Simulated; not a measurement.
# SiGeW3: what a guessed cell relaxes into

The task: take a trial cell of SiGeW3 to zero force and stress.

Method: DFT PBE, scalar-relativistic, plane waves, PAW.

## (1) The starting structure

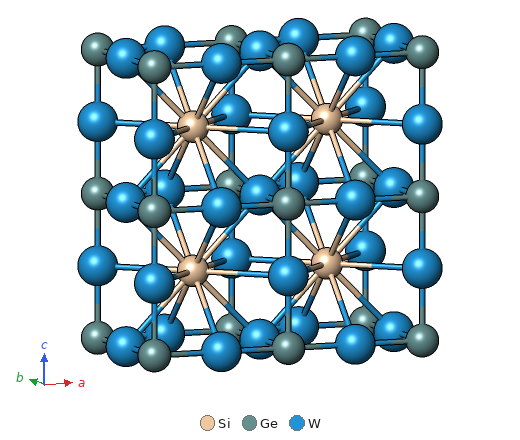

The starting structure, seen slightly off an axis (silicon light orange, germanium teal, tungsten blue). 2×1×2 cells are drawn. Atoms on the faces are drawn again on the opposite ones.

Coordinates:

```cif
data_structure
_symmetry_space_group_name_H-M 'Pm-3m'
_symmetry_Int_Tables_number 221
_cell_length_a 4.5653
_cell_length_b 4.5653
_cell_length_c 4.5653
_cell_angle_alpha 90.000
_cell_angle_beta 90.000
_cell_angle_gamma 90.000
_cell_volume 95.15
loop_
_atom_site_label
_atom_site_type_symbol
_atom_site_symmetry_multiplicity
_atom_site_Wyckoff_symbol
_atom_site_fract_x
_atom_site_fract_y
_atom_site_fract_z
_atom_site_occupancy
Si1 Si 1 b 0.50000 0.50000 0.50000 1
Ge1 Ge 1 a 0.00000 0.00000 0.00000 1
W1 W 3 d 0.50000 0.00000 0.00000 1
```

The cell is invented: random cell by space group and Wyckoff sites (Pm-3m, No. 221). The dimensions are guesses.

## (2) A first look at the guess

Contents of input.yaml:

```yaml
crystal:
  lattice:
    - [4.56532391, 0.0, 0.0]
    - [0.0, 4.56532391, 0.0]
    - [0.0, 0.0, 4.56532391]
  atoms:
    - { symbol: Si, position: [0.5, 0.5, 0.5] }
    - { symbol: Ge, position: [0.0, 0.0, 0.0] }
    - { symbol: W, position: [0.5, 0.0, 0.0] }
    - { symbol: W, position: [0.0, 0.5, 0.0] }
    - { symbol: W, position: [0.0, 0.0, 0.5] }
basis:
  ecutwfc: 420
kpoints:
  mp_grid: { grid: [4, 4, 4] }
hamiltonian:
  xc: pbe
scf:
  occupations: { method: gaussian, width: 0.1 }
  lower_state_search: "off"
output:
  forces: true
  stress: true
  eigenvalues: true
```

On the command line:

```console
dft run input.yaml --threads 1 --pin off --max-ram 2560MiB --backend cpu --events-out ev --progress --plain --runs-dir out
```

Output:

```text
[... 35 lines left out ...]
SCF 1 converged in 7 iterations: F = -36075.635058 eV  dr2 = 1.28e-8
SCF converged after 7 iterations
Free energy (F): -36075.635058 eV
Harris-Foulkes:  -36075.635058 eV  (|F-HF|=5.22e-9)
Internal energy: -36075.605516 eV  (E = F + TS)
E sigma→0 (E₀):  -36075.620287 eV
Entropy (-TS):   -0.029542 eV (-5.908 meV/atom)
Fermi energy:    14.453065 eV
--- Per-component energies (eV) ---
  E_band       = -609.471046
  E_kinetic    = 1498.531882
  E_local      = -6133.647820  (includes V_loc(G=0)·N_el)
  E_nonlocal   = 452.112429
  E_hartree    = 2543.508390
  E_xc         = -926.715758
  E_vxc        = -821.365052  (∫ρ·V_xc dr)
  E_paw        = -28221.103963  (= ΣΔE_a)
  E_vpaw       = -692.126273  (= ΣTr[D̂ρ^β])
  E_aug_tail   = 0.000174  (compensation charges beyond the density's cutoff)
  E_ewald      = -5288.290851
  E_smearing   = -0.029542  (= −TS)
  E_closure    = 0.000000  (closes the sum)
  Σ components = -36075.635058   (vs F -36075.635058, Δ=0.00e0)
--- Forces (eV/Å), atoms counted from 1 ---
  atom   1  Si    -0.00000000     0.00000000     0.00000000
  atom   2  Ge    -0.00000000    -0.00000000    -0.00000000
  atom   3  W      0.00000000    -0.00000000     0.00000000
  atom   4  W      0.00000000    -0.00000000     0.00000000
  atom   5  W      0.00000000    -0.00000000    -0.00000000
  max |Σ_I F_I| component: 4.73e-29 eV/Å
--- Stress (GPa, compression-positive) ---
        0.892109       0.000000       0.000000
       -0.000000       0.892109       0.000000
        0.000000       0.000000       0.892109
  P = ⅓ Tr σ = 0.8921 GPa (8.921 kbar)
--- Band table (eV; the first three rows and the last of 10) ---
  k-point 0: bands = ["-59.7300", "-59.7095", "-59.7095", "-24.1521", "-24.1521", "-24.1521", "-23.9381", "-23.9381", "-23.9381", "-23.8902", "-23.8902", "-23.8902", "-10.0687", "-10.0687", "-9.9128", "-9.9128", "-9.9128", "2.0533", "6.0985", "11.2564", "11.2564", "11.2564", "11.5721", "11.5721", "12.2528", "12.2528", "12.2528", "14.6905", "14.7472", "14.7472", "14.7472", "15.0738", "15.0738", "15.6373", "15.6373", "15.6373"]
  k-point 1: bands = ["-59.7273", "-59.7119", "-59.7095", "-24.1359", "-24.1359", "-24.1356", "-23.9447", "-23.9447", "-23.9391", "-23.9286", "-23.9010", "-23.9010", "-10.0687", "-10.0147", "-9.9127", "-9.9064", "-9.9064", "2.5301", "6.3117", "10.0165", "11.2197", "11.2197", "11.4066", "11.6447", "11.8657", "11.8657", "12.1129", "13.1974", "14.4158", "14.5904", "14.5904", "15.1099", "15.2799", "16.2687", "16.4372", "16.4372"]
  k-point 2: bands = ["-59.7232", "-59.7158", "-59.7095", "-24.1164", "-24.1164", "-24.1102", "-23.9759", "-23.9570", "-23.9570", "-23.9402", "-23.9092", "-23.9092", "-10.0686", "-9.9610", "-9.9127", "-9.8999", "-9.8999", "3.1974", "6.3269", "9.5642", "9.7163", "11.2480", "11.2480", "11.4918", "11.4918", "11.5879", "13.0472", "13.8220", "14.0653", "14.4352", "14.4352", "14.6942", "14.9450", "15.1972", "17.2041", "17.6831"]
  k-point 9: bands = ["-59.7157", "-59.7157", "-59.7157", "-24.3351", "-24.0540", "-24.0540", "-24.0540", "-23.9942", "-23.9942", "-23.8624", "-23.8624", "-23.8624", "-9.8992", "-9.8992", "-9.8873", "-9.8873", "-9.8873", "6.0919", "6.9000", "7.7215", "7.7215", "7.7215", "11.9760", "11.9760", "11.9760", "13.2243", "13.2243", "13.2243", "13.4020", "13.4020", "13.4020", "15.1285", "15.4283", "15.4283", "16.8644", "16.8644"]
```

It took 1.8 s on 1 thread of Arm Neoverse V2, shared host; peak memory 0.35 GiB.

Read-out: pressure 0.9 GPa, largest force 0.00 eV/Å, gap on this mesh none (metal). A cheap, loose relaxation comes first.

## (3) Rough relaxation on the coarse mesh

input.yaml: that of step 2 with these lines changed.

```diff
@@ -24 +24,6 @@
   eigenvalues: true
+relax:
+  adjacent_minimum: "off"
+  f_tol: 0.04
+  max_steps: 70
+  cell: { stress_tol: 0.4 }
```

On the command line:

```console
dft run input.yaml --threads 1 --pin off --max-ram 2560MiB --backend cpu --events-out ev --progress --plain --runs-dir out
```

Output:

```text
Warning: RAYON_NUM_THREADS=1 ignored (pool sized by the plan → 1); use --threads N
Engine: dft, aarch64-unknown-linux-gnu
Pseudopotentials: kind: paw
Pseudopotential: Si, paw, valence charge 4, recommended cutoff 420 eV (normal), Si.paw
Pseudopotential: Ge, paw, valence charge 14, recommended cutoff 420 eV (normal), Ge.paw
Pseudopotential: W, paw, valence charge 14, recommended cutoff 420 eV (normal), W.paw
Functional definition: PBE
  parameter kappa = 0.804
  parameter beta = 0.06672455060314922
  exchange = pbe_x(kappa = kappa, mu = beta*pi^2/3)
  correlation = pbe_c(beta = beta)
Crystal: 5 atoms, lattice volume = 95.151 Å³
Basis set: ecut = 420 eV, 1863 PW (Γ), exchange–correlation on 64×64×64 points (8 copies of the dense FFT grid, shifted against one another)
Bands: 36, of which v1, the nominal top of the filled ones, is band 30 counted from 1 (29 counted from 0)
Symmetry: 48 space group operations
Space group: Pm-3m (ITA 221), of the structure as read, at distance tolerance 4.6e-5 Å
k-points: 10 of 64
Non-local potential: Si, projectors of the file, l = 0: 2, l = 1: 2, l = 2: 2
Non-local potential: Ge, projectors of the file, l = 0: 2, l = 1: 2, l = 2: 3, l = 3: 1
Non-local potential: W, projectors of the file, l = 0: 3, l = 1: 2, l = 2: 2, l = 3: 1
PAW form: soft (Blöchl's): semilocal exchange-correlation on the pseudo side does not see the compensation charge
PAW one-centre angular grid: Si, 110 points (default); XC on 64 Gauss nodes
PAW one-centre angular grid: Ge, 590 points (default); XC on 64 Gauss nodes
PAW one-centre angular grid: W, 590 points (default); XC on 64 Gauss nodes
Initial density: superposition of atomic densities (neutral atoms: chi_scale 0, normalization atom), corrected by the library's trained network
Initial wavefunctions: pseudopotential atomic-orbital guess
Functional: x = pbe(κ = 0.804, μ = 0.2195149727645171), c = pbe(β = 0.06672455060314922)
SCF iter   1: F=—  HF=-36075.658289 eV  |F-HF|=—  |Δ(HF+E_count)|=         —  Δρ=1.04e-2  dr2=1.06e-1  ethr=1.77e-3  ⟨swp⟩=5.3  Hψ=1441  notcnv=0
preconditioner: auto → Kerker (q_TF=auto, 2.526 Å⁻¹)  [metal: Δε(μ)=0.148 eV  Ē_g=4.831 eV  σ=0.100 eV  W_gap=0.49  n_scr=26 (ndim 8)  ℏωp=19.4 eV  f_vac=0.000  D(μ)=5.78/eV (n_scr^D=56)]
SCF iter   2: F=—  HF=-36075.640396 eV  |F-HF|=—  |Δ(HF+E_count)|=   1.79e-2  Δρ=5.30e-3  dr2=2.82e-2  ethr=1.76e-4  ⟨swp⟩=1.2  Hψ=442  notcnv=0
SCF iter   3: F=—  HF=-36075.635147 eV  |F-HF|=—  |Δ(HF+E_count)|=   5.25e-3  Δρ=6.78e-4  dr2=4.47e-4  ethr=4.70e-5  ⟨swp⟩=2.0  Hψ=436  notcnv=0  defer=1
SCF iter   4: F=—  HF=-36075.635131 eV  |F-HF|=—  |Δ(HF+E_count)|=   1.62e-5  Δρ=3.04e-4  dr2=6.07e-5  ethr=7.44e-7  ⟨swp⟩=2.0  Hψ=527  notcnv=0  defer=1
SCF iter   5: F=—  HF=-36075.635040 eV  |F-HF|=—  |Δ(HF+E_count)|=   9.07e-5  Δρ=7.39e-5  dr2=4.20e-6  ethr=1.01e-7  ⟨swp⟩=2.0  Hψ=516  notcnv=0  defer=1
SCF iter   6: F=—  HF=-36075.635058 eV  |F-HF|=—  |Δ(HF+E_count)|=   1.84e-5  Δρ=1.50e-5  dr2=1.72e-7  ethr=6.99e-9  ⟨swp⟩=2.0  Hψ=528  notcnv=0  defer=1
SCF iter   7: F=-36075.635058 eV  HF=-36075.635058 eV  |F-HF|=5.22e-9  |Δ(HF+E_count)|=   3.51e-8  Δρ=2.94e-6  dr2=1.28e-8  ethr=1.67e-10  ⟨swp⟩=7.5  Hψ=1381  notcnv=0
SCF 1 converged in 7 iterations: F = -36075.635058 eV  dr2 = 1.28e-8
relax step   1: F+E_penalty+E_count = -36075.63505830 eV  Δ(F+E_penalty+E_count) = +0.000e0 eV  max|allowed force component| = 1.266e-29 eV/Å  Δτ_max = 0.0000 Å  P = +0.892 GPa  Ω = 95.151 Å³  (7 SCF iters, dr2 threshold 1.00e-7 eV, accepted)
Crystal: 5 atoms, lattice volume = 95.920 Å³
Initial density: handed on by an earlier stage of this run
Initial wavefunctions: those handed on with the density
iter 1 solved again at ethr=2.05e-6 eV; its pass at ethr=3.10e-3 eV (dr2=1.23e-3 eV) is discarded
SCF iter   1: F=—  HF=-36075.636386 eV  |F-HF|=—  |Δ(HF+E_count)|=         —  Δρ=6.33e-4  dr2=1.21e-3  ethr=2.05e-6  ⟨swp⟩=2.0  Hψ=1571  notcnv=0
preconditioner: auto → Kerker (q_TF=auto, 2.523 Å⁻¹)  [metal: Δε(μ)=0.026 eV  Ē_g=4.808 eV  σ=0.100 eV  W_gap=0.14  n_scr=26 (ndim 8)  ℏωp=19.3 eV  f_vac=0.000  D(μ)=5.93/eV (n_scr^D=56)]
SCF iter   2: F=—  HF=-36075.636196 eV  |F-HF|=—  |Δ(HF+E_count)|=   1.90e-4  Δρ=3.66e-4  dr2=4.16e-4  ethr=2.02e-6  ⟨swp⟩=1.1  Hψ=361  notcnv=0
SCF iter   3: F=—  HF=-36075.636117 eV  |F-HF|=—  |Δ(HF+E_count)|=   7.87e-5  Δρ=1.49e-4  dr2=3.21e-5  ethr=6.93e-7  ⟨swp⟩=2.0  Hψ=519  notcnv=0
SCF iter   4: F=—  HF=-36075.636098 eV  |F-HF|=—  |Δ(HF+E_count)|=   1.93e-5  Δρ=5.41e-5  dr2=3.43e-6  ethr=5.36e-8  ⟨swp⟩=2.0  Hψ=524  notcnv=0
iter 5 did not close the SCF: its close was put off for the readings that it lacked (scf_convergence_deferred on its scf_iter line)
SCF iter   5: F=-36075.636097 eV  HF=-36075.636097 eV  |F-HF|=2.69e-7  |Δ(HF+E_count)|=   6.71e-7  Δρ=1.40e-5  dr2=2.68e-7  ethr=5.72e-9  ⟨swp⟩=2.0  Hψ=535  notcnv=0
SCF iter   6: F=-36075.636097 eV  HF=-36075.636097 eV  |F-HF|=5.80e-9  |Δ(HF+E_count)|=   8.16e-8  Δρ=3.54e-6  dr2=1.76e-8  ethr=4.47e-10  ⟨swp⟩=2.2  Hψ=1252  notcnv=0
SCF 2 converged in 6 iterations: F = -36075.636097 eV  dr2 = 1.76e-8
relax step   2: F+E_penalty+E_count = -36075.63609689 eV  Δ(F+E_penalty+E_count) = -1.039e-3 eV  max|allowed force component| = 3.371e-29 eV/Å  Δτ_max = 0.0000 Å  P = -0.361 GPa  Ω = 95.920 Å³  energy of the carried Pulay correction = -2.112e-4 eV  (6 SCF iters, dr2 threshold 5.00e-7 eV, accepted)
Initial wavefunctions: pseudopotential atomic-orbital guess (no wavefunctions were taken with the density)
iter 1 solved again at ethr=1.42e-8 eV; its pass at ethr=3.10e-3 eV (dr2=8.54e-6 eV) is discarded
SCF iter   1: F=—  HF=-36075.635585 eV  |F-HF|=—  |Δ(HF+E_count)|=         —  Δρ=4.42e-4  dr2=3.88e-6  ethr=1.42e-8  ⟨swp⟩=3.8  Hψ=2548  notcnv=0
preconditioner: auto → Kerker (q_TF=auto, 2.523 Å⁻¹)  [metal: Δε(μ)=0.026 eV  Ē_g=4.811 eV  σ=0.100 eV  W_gap=0.14  n_scr=26 (ndim 8)  ℏωp=19.3 eV  f_vac=0.000  D(μ)=5.95/eV (n_scr^D=56)]
SCF iter   2: F=—  HF=-36075.636106 eV  |F-HF|=—  |Δ(HF+E_count)|=   5.21e-4  Δρ=2.24e-4  dr2=1.01e-6  ethr=6.47e-9  ⟨swp⟩=1.0  Hψ=360  notcnv=0
SCF iter   3: F=—  HF=-36075.636274 eV  |F-HF|=—  |Δ(HF+E_count)|=   1.68e-4  Δρ=3.55e-6  dr2=5.82e-9  ethr=1.68e-9  ⟨swp⟩=1.0  Hψ=360  notcnv=0
iter 4 did not close the SCF: its close was put off for the readings that it lacked (scf_convergence_deferred on its scf_iter line)
SCF iter   4: F=-36075.636274 eV  HF=-36075.636274 eV  |F-HF|=3.71e-10  |Δ(HF+E_count)|=  9.02e-10  Δρ=9.97e-7  dr2=1.13e-9  ethr=9.70e-12  ⟨swp⟩=2.0  Hψ=535  notcnv=0
iter 5 did not close the SCF: its close was put off for the readings that it lacked (scf_convergence_deferred on its scf_iter line)
SCF iter   5: F=-36075.636274 eV  HF=-36075.636274 eV  |F-HF|=6.55e-11  |Δ(HF+E_count)|=  1.31e-10  Δρ=5.03e-7  dr2=3.40e-10  ethr=1.88e-12  ⟨swp⟩=2.0  Hψ=410  notcnv=0
SCF iter   6: F=-36075.636274 eV  HF=-36075.636274 eV  |F-HF|=0.00e0  |Δ(HF+E_count)|=  2.18e-11  Δρ=1.03e-7  dr2=1.45e-11  ethr=1.00e-12  ⟨swp⟩=1.7  Hψ=976  notcnv=0
SCF 3 converged in 6 iterations: F = -36075.636274 eV  dr2 = 1.45e-11
relax step   3: F+E_penalty+E_count = -36075.63627352 eV  Δ(F+E_penalty+E_count) = -1.766e-4 eV  max|allowed force component| = 3.387e-29 eV/Å  Δτ_max = 0.0000 Å  P = -0.361 GPa  Ω = 95.920 Å³  stress off target by 3.61e-1 GPa  SCF on the basis re-selected at this cell (its energy is not comparable with the rows above)  (6 SCF iters)
basis re-selected at this cell: Δ(F+E_penalty+E_count) = -1.766e-4 eV, ΔP = +0.000 GPa vs the last step (what re-selecting the basis moved, of the pressure what is left beyond the Pulay correction that the steps carried, after the strain that the cell walked since its last selection, with what the two solves' SCF thresholds leave and, on support functions, any second-order correction that the steps lacked; it is no measure of the basis error at this ecutwfc). This SCF's stress stands 3.61e-1 GPa from its target on what of the cell is left free (relax.cell.stress_tol is 4.00e-1 GPa) and its largest allowed force component is 3.39e-29 eV/Å (relax.f_tol is 4.00e-2 eV/Å): within both
SCF converged after 6 iterations
Free energy (F): -36075.636274 eV
Harris-Foulkes:  -36075.636274 eV  (|F-HF|=0.00e0)
Internal energy: -36075.606513 eV  (E = F + TS)
E sigma→0 (E₀):  -36075.621393 eV
Entropy (-TS):   -0.029760 eV (-5.952 meV/atom)
Fermi energy:    14.309944 eV
--- Per-component energies (eV) ---
  E_band       = -617.525107
  E_kinetic    = 1497.379352
  E_local      = -6153.097171  (includes V_loc(G=0)·N_el)
  E_nonlocal   = 452.031392
  E_hartree    = 2549.491769
  E_xc         = -926.224617
  E_vxc        = -820.714619  (∫ρ·V_xc dr)
  E_paw        = -28221.059634  (= ΣΔE_a)
  E_vpaw       = -692.107876  (= ΣTr[D̂ρ^β])
  E_aug_tail   = 0.000137  (compensation charges beyond the density's cutoff)
  E_ewald      = -5274.127741
  E_smearing   = -0.029760  (= −TS)
  E_closure    = -0.000000  (closes the sum)
  Σ components = -36075.636274   (vs F -36075.636274, Δ=0.00e0)
--- Forces (eV/Å), atoms counted from 1 ---
  atom   1  Si    -0.00000000     0.00000000     0.00000000
  atom   2  Ge     0.00000000     0.00000000     0.00000000
  atom   3  W     -0.00000000     0.00000000    -0.00000000
  atom   4  W      0.00000000    -0.00000000    -0.00000000
  atom   5  W     -0.00000000    -0.00000000     0.00000000
  max |Σ_I F_I| component: 4.10e-29 eV/Å
--- Stress (GPa, compression-positive) ---
       -0.360875      -0.000000       0.000000
       -0.000000      -0.360875       0.000000
        0.000000       0.000000      -0.360875
  P = ⅓ Tr σ = -0.3609 GPa (-3.609 kbar)
--- Band table (eV; the first three rows and the last of 10) ---
  k-point 0: bands = ["-59.8839", "-59.8642", "-59.8642", "-24.2951", "-24.2951", "-24.2951", "-24.0919", "-24.0919", "-24.0919", "-24.0434", "-24.0434", "-24.0434", "-10.1920", "-10.1920", "-10.0387", "-10.0387", "-10.0387", "1.9624", "5.9943", "11.1470", "11.1470", "11.1470", "11.4581", "11.4581", "12.1144", "12.1144", "12.1144", "14.5076", "14.6014", "14.6014", "14.6014", "14.9163", "14.9163", "15.4799", "15.4799", "15.4799"]
  k-point 1: bands = ["-59.8813", "-59.8665", "-59.8642", "-24.2791", "-24.2791", "-24.2784", "-24.0982", "-24.0982", "-24.0929", "-24.0811", "-24.0541", "-24.0541", "-10.1919", "-10.1398", "-10.0386", "-10.0325", "-10.0325", "2.4333", "6.2026", "9.8986", "11.1053", "11.1053", "11.2956", "11.5158", "11.7369", "11.7369", "11.9945", "13.0574", "14.2754", "14.4436", "14.4436", "14.9521", "15.1110", "16.1016", "16.2771", "16.2771"]
  k-point 2: bands = ["-59.8773", "-59.8703", "-59.8642", "-24.2599", "-24.2599", "-24.2520", "-24.1284", "-24.1102", "-24.1102", "-24.0939", "-24.0624", "-24.0624", "-10.1919", "-10.0878", "-10.0385", "-10.0263", "-10.0263", "3.0908", "6.2142", "9.4419", "9.6117", "11.1218", "11.1218", "11.3772", "11.3772", "11.4748", "12.9222", "13.6848", "13.9303", "14.2927", "14.2927", "14.5301", "14.7938", "15.0365", "17.0270", "17.5064"]
  k-point 9: bands = ["-59.8702", "-59.8702", "-59.8702", "-24.4703", "-24.2041", "-24.2041", "-24.2041", "-24.1396", "-24.1396", "-24.0184", "-24.0184", "-24.0184", "-10.0283", "-10.0283", "-10.0142", "-10.0142", "-10.0142", "5.9415", "6.7862", "7.6212", "7.6212", "7.6212", "11.8532", "11.8532", "11.8532", "13.0931", "13.0931", "13.0931", "13.2709", "13.2709", "13.2709", "14.9581", "15.2735", "15.2735", "16.6905", "16.6905"]
--- Relaxed structure (2 steps of the walk, 2 accepted, 1 SCFs on fresh bases) ---
  F+E_penalty+E_count = -36075.63627352 eV   max|allowed force component| = 3.387e-29 eV/Å   (the final SCF, on the basis selected at the relaxed cell)
  cell:  # Å, volume = 95.9199 Å³
    - [4.57758360175581, 3.209883240645393e-35, -3.209883240645393e-35]
    - [3.209883240645393e-35, 4.57758360175581, 0.0]
    - [-3.209883240645393e-35, 0.0, 4.57758360175581]
  atoms:
    - { symbol: Si, position: [0.49999999999999994, 0.49999999999999994, 0.49999999999999994] }
    - { symbol: Ge, position: [1.3183141426234774e-37, -5.904948763834325e-38, -3.5704341362719185e-38] }
    - { symbol: W, position: [0.49999999999999994, 1.3320465816091418e-37, -6.316921933404191e-38] }
    - { symbol: W, position: [7.690165831970329e-38, 0.49999999999999994, 4.6690292551248166e-38] }
    - { symbol: W, position: [7.690165831970195e-38, -1.6890899952363302e-37, 0.49999999999999994] }
```

It took 5.6 s on 1 thread of Arm Neoverse V2, shared host; peak memory 0.36 GiB.

Relaxation path:

| step | E - E(step 1) (eV/cell) | largest force component (eV/Å) | pressure (GPa) | volume (Å³) |
| --- | --- | --- | --- | --- |
| 1 | 0.0000 | 0.0000 | 0.89 | 95.15 |
| 2 | -0.0010 | 0.0000 | -0.36 | 95.92 |
| 3 | -0.0012 | 0.0000 | -0.36 | 95.92 |

Step 1 is the start. Step 3 repeats the geometry before it on a plane-wave basis chosen anew for that cell, so its energy need not be comparable with the rows above.

|  | before | after | change |
| --- | --- | --- | --- |
| a (Å) | 4.565 | 4.578 | +0.3 % |
| b (Å) | 4.565 | 4.578 | +0.3 % |
| c (Å) | 4.565 | 4.578 | +0.3 % |
| volume (Å³/atom) | 19.03 | 19.18 | +0.8 % |
| shortest distance (Å) | 2.283 | 2.289 | +0.3 % |
| space group (0.01 Å) | Pm-3m | Pm-3m | same |

The run keeps the 48 symmetry operations of the start, so it could not have lowered the symmetry.

(Part 1 of 2 ends here.)
